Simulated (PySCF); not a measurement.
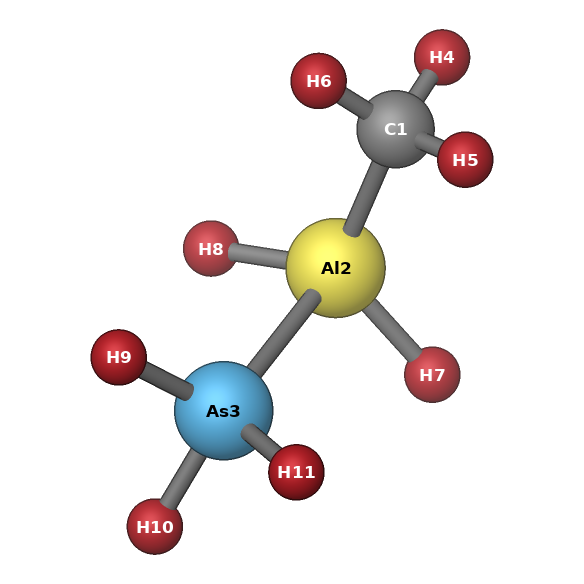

Numbered structure. The computed structure is the end point of a PBE0-D3(BJ)/def2-SVP optimisation. No frequency run is at hand to confirm it as a minimum.

Which atoms are bonded, and how long are the bonds?

```
   bond  length (Å)
 C1–Al2       1.974
  C1–H4       1.104
  C1–H5       1.102
  C1–H6       1.103
Al2–As3       2.642
 Al2–H7       1.605
 Al2–H8       1.605
 As3–H9       1.512
As3–H10       1.511
As3–H11       1.512
```

The PBE0-D3(BJ)/def2-SVP geometry optimisation behind this (11 atoms in its input) took 72 s on one thread of Arm Neoverse V1, with a peak memory of 0.42 GiB. The host was shared with other jobs, which can slow a run.
